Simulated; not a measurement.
VCoC6N6, 56 atoms, a = 10.13 Å, b = 10.13 Å, c = 10.13 Å, α = 90.00°, β = 90.00°, γ = 90.00°.

Space group Fm-3m; a structure generated by program, which may or may not match a known phase; spin-polarised.

Theory: DFT PBE, scalar-relativistic, plane waves, PAW.

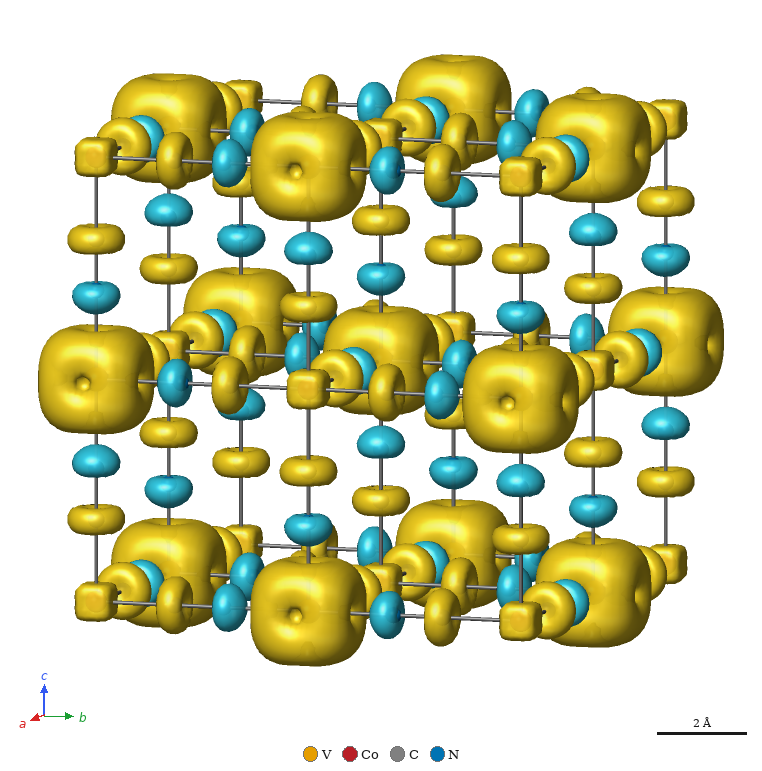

VCoC6N6. Isosurfaces of the spin density at +0.02 (yellow) and −0.02 e/Å³ (cyan), seen slightly off an axis. Sticks mark near contacts.

The density is the valence pseudo-density of a PAW calculation; it isn't the true density close to the nuclei.

> Where is the spin, and how is it ordered?

The largest spin moments sit on V: +1.4 μB (×4) in one cell of 56 atoms: parallel main moments, as they must be, since the calculation's own cell holds one magnetic site. The cell of the calculation (14 atoms) carries 2.0 μB of net spin moment.

Run time: the PBE cell relaxation behind this (14 atoms in its input) took 85 s of wall time on one thread of Intel Xeon Platinum 8488C (Sapphire Rapids), with a peak memory of 0.87 GiB. The host was shared, and the program was a development build.
